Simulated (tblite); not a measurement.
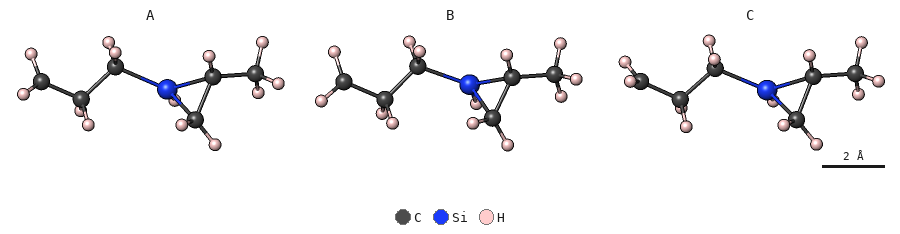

3 geometries from one relaxation of C₆H₁₃Si (multiplicity 2), in shuffled order. The picture is a ball-and-stick view, seen at a tilt.

Level of theory: GFN2-xTB geometry optimisation, gas phase in tblite. 

### Order the frames from highest to lowest energy.

B, A, C. They are steps 0, 53, 102, at +9.27 kcal/mol, +0.66 kcal/mol relative to the last. An H atom moves most after the best rigid fit: 0.80 Å. By element the largest moves are H 0.80 Å, Si 0.24 Å, C 0.22 Å. Near-neighbour distances that change, for instance: C–Si 1.827 → 1.891 Å, C–C 1.487 → 1.540 Å, C–Si 1.852 → 1.892 Å, C–C 1.505 → 1.467 Å. Bond angles that change, for instance: C–Si–H 109.0° → 117.6°, Si–C–H 114.2° → 121.0°, C–Si–C 113.1° → 119.5°. Among other motions, torsion angles change about C–C by about 55°. Over 102 geometry steps the energy falls by 9.27 kcal/mol. Cost: 0.66 s on 1 thread of Arm Neoverse V2, on a shared host.
